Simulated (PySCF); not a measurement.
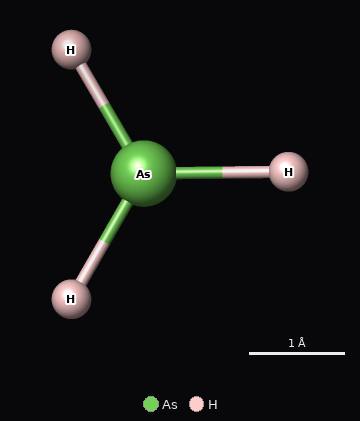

The structure as given in the input (ball-and-stick view, seen on its broad side). Bond lengths as drawn: As–H 1.53 Å.

# Run report: AsH3, single-point calculation

System: AsH3.
Method: RKS-based PBE0, As def2-TZVP, H def2-TZVP; non-relativistic Hamiltonian; density fitting (PySCF 2.14.0).

**The input**
```python
from pyscf import gto, scf, dft
mol = gto.M(atom='''
As     0.000000     0.000000     0.000000
H      1.530000     0.000000     0.000000
H     -0.765000     1.325000     0.000000
H     -0.765000    -1.325000     0.000000''',
    basis={'As': 'def2-TZVP', 'H': 'def2-TZVP'},
    charge=0, spin=0)
mf = dft.RKS(mol, xc='PBE0')
mf.grids.atom_grid = (50, 194)
aux = {'As': 'def2-universal-JKFIT', 'H': 'def2-universal-JKFIT'}
mf = mf.density_fit(auxbasis=aux)
mf.conv_tol = 1e-08
mf.diis_space = 10
mf.max_cycle = 60
mf.init_guess = 'minao'
mf.verbose = 4
mf.kernel()
```

The script is an equivalent of the set-up of the self-consistent field. The run itself was carried out by a driver, which started from the orbitals of the step before it where there was one and computed the further properties.

Launched with:
```bash
OMP_NUM_THREADS=2 python axn.py task.json out
```

**Log**
```
init E= -2236.47802537804
  HOMO = -0.216981043023755  LUMO = -0.0709712197694774  gap/eV = 3.97313
cycle= 1 E= -2237.30610947205  delta_E= -0.828  |g|= 0.358  |ddm|= 1.45
  HOMO = -0.192330407990199  LUMO = -0.0359299875827919  gap/eV = 4.25587
cycle= 2 E= -2237.31392080868  delta_E= -0.00781  |g|= 0.266  |ddm|= 0.334
  HOMO = -0.20254151432086  LUMO = -0.0367252783513976  gap/eV = 4.51209
cycle= 3 E= -2237.31831656876  delta_E= -0.0044  |g|= 0.0206  |ddm|= 0.11
  HOMO = -0.207021469092258  LUMO = -0.0377581646212484  gap/eV = 4.60589
cycle= 4 E= -2237.31841127806  delta_E= -9.47e-05  |g|= 0.00567  |ddm|= 0.0253
  HOMO = -0.206091740466648  LUMO = -0.0370097003373395  gap/eV = 4.60096
cycle= 5 E= -2237.31841645152  delta_E= -5.17e-06  |g|= 0.000441  |ddm|= 0.00521
  HOMO = -0.206204325926753  LUMO = -0.037125451580641  gap/eV = 4.60087
cycle= 6 E= -2237.31841650189  delta_E= -5.04e-08  |g|= 1.43e-05  |ddm|= 0.000538
  HOMO = -0.206200334010701  LUMO = -0.0371208593495851  gap/eV = 4.60089
cycle= 7 E= -2237.31841650195  delta_E= -6.68e-11  |g|= 8.67e-07  |ddm|= 2.42e-05
  HOMO = -0.206200925318486  LUMO = -0.0371213562024613  gap/eV = 4.60089
Extra cycle  E= -2237.31841650196  delta_E= -7.28e-12  |g|= 8.02e-07  |ddm|= 2.51e-06
converged SCF energy = -2237.31841650196
```

**Key numbers**

- outcome: converged
- SCF energy: −2237.318417 hartree
- hardware: 2 threads of Arm Neoverse N1, 24 GiB of memory available, shared host
- wall time: 2.7 s (CPU time 4.8 s)
- peak memory: 0.3 GiB
